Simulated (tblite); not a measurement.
# C4H11FO2Si: the cost of one run

Programs: tblite 0.8.0 and PySCF 2.14.0, with density-fitted response routines of our own. Each step states its level of theory. These are calculated values for one molecule in the gas phase, unless marked as measured. Atoms are numbered from 0 throughout.

### Step 1. The starting structure

19 atoms, charge 0, multiplicity 1; geometry from: force field or distance geometry start.

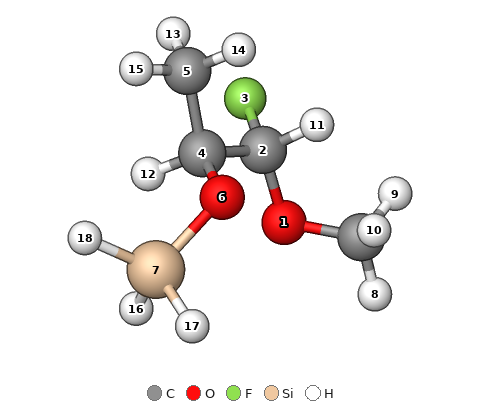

The starting geometry (carbon grey, oxygen red, fluorine green, silicon light orange, hydrogen white), atoms numbered.

### Step 2. Relaxing the molecule with GFN2-xTB

What the job is given:

```
{"job": {"kind": "relax", "xc": "GFN2-xTB", "basis": "xTB"}, "charge": 0, "multiplicity": 1}
C     -2.284100     0.735000    -1.250000
O     -1.230100    -0.150400    -1.323100
C     -0.891900    -0.620000    -0.042300
F     -1.183800    -1.971400     0.078600
C      0.490200    -0.285800     0.386600
C      0.688000    -0.836100     1.789800
O      0.760400     1.069400     0.417400
Si     2.105500     1.459900    -0.574600
H     -2.508100     1.071900    -2.269500
H     -3.173000     0.152000    -0.899100
H     -2.061300     1.528100    -0.532800
H     -1.609300    -0.130200     0.672300
H      1.189300    -0.839000    -0.280800
H      0.446900    -1.906300     1.807900
H      0.052400    -0.269600     2.489400
H      1.756600    -0.737600     2.111600
H      1.998300     0.778600    -1.873200
H      2.067800     2.903600    -0.808900
H      3.376600     1.087300     0.093200
```

Command:

```sh
OMP_NUM_THREADS=1 python probes_run.py task.json out
```

This one command runs all jobs of the session in turn.

Q: Estimate the wall time and peak memory of this first job on 1 thread of Arm Neoverse V1, shared host.

About 1.4 s, with a peak of 0.18 GiB.
